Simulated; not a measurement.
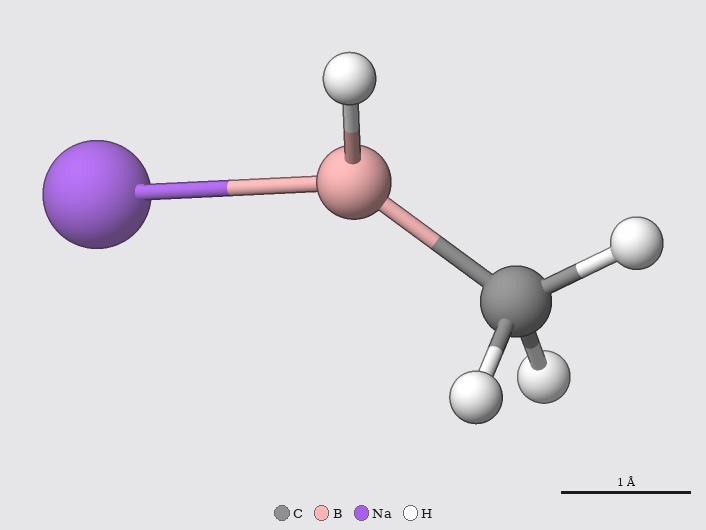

The structure as it stands in the input.

Input:

```yaml
crystal:
  periodic: [false, false, false]
  atoms:
    - {symbol: C, position_ang: [-0.870566, 0.242077, -0.441550]}
    - {symbol: B, position_ang: [0.265352, 0.108823, 0.630928]}
    - {symbol: Na, position_ang: [2.755362, 0.301702, 0.275229]}
    - {symbol: H, position_ang: [-1.136981, 1.325251, -0.299201]}
    - {symbol: H, position_ang: [-0.602512, 0.132413, -1.510629]}
    - {symbol: H, position_ang: [-1.809379, -0.318014, -0.227064]}
    - {symbol: H, position_ang: [-0.139710, -0.014834, 1.789499]}
basis:
  gaussian: {orbitals: def2-TZVP}
hamiltonian: {xc: pbe0, dispersion: d4}
relax: {f_tol: 0.005, max_steps: 200}
```

Command:

```sh
dft run in.yaml --threads 2 --pin off --events-out ev --progress --plain --max-ram 4352MiB
```

What the program printed (its end):

```
811 factors; their error is unknown
mean field -6188.29088638 eV, -227.4154955001 hartree, gradient 4.8e-5 eV, S^2 0.000000; 1 other end points of the search recorded, 0 dependent functions left out
the calculation of the forces begins
reference -6188.29092421 eV, -227.4154968904 hartree; 13, 13 occupied and 105, 105 virtual orbitals, 811 factors
Total energy: -6188.36519989 eV, -227.4182264714 hartree
Atom 0 at    -0.868249     0.262500    -0.436587 Å, force    -0.001614     0.000437     0.000825 eV/Å
Atom 1 at     0.271582     0.126194     0.626227 Å, force    -0.003926    -0.001742    -0.000317 eV/Å
Atom 2 at     2.755825     0.249635     0.278216 Å, force    -0.000613     0.000118     0.000130 eV/Å
Atom 3 at    -1.202731     1.307221    -0.293496 Å, force     0.001213     0.001926    -0.000183 eV/Å
Atom 4 at    -0.595421     0.163693    -1.488224 Å, force     0.001291     0.000429    -0.001663 eV/Å
Atom 5 at    -1.755258    -0.350580    -0.230276 Å, force     0.001698    -0.001922     0.001084 eV/Å
Atom 6 at    -0.144182     0.018753     1.761353 Å, force     0.001952     0.000754     0.000124 eV/Å
Dipole moment:     0.912870     0.061122    -0.165739 e Å
```

Timing: the PBE0-D4/def2-TZVP run behind this (7 atoms in its input) took 14 s (wall time) on 2 threads of Arm Neoverse V2. The host was shared, and the program was a development build.
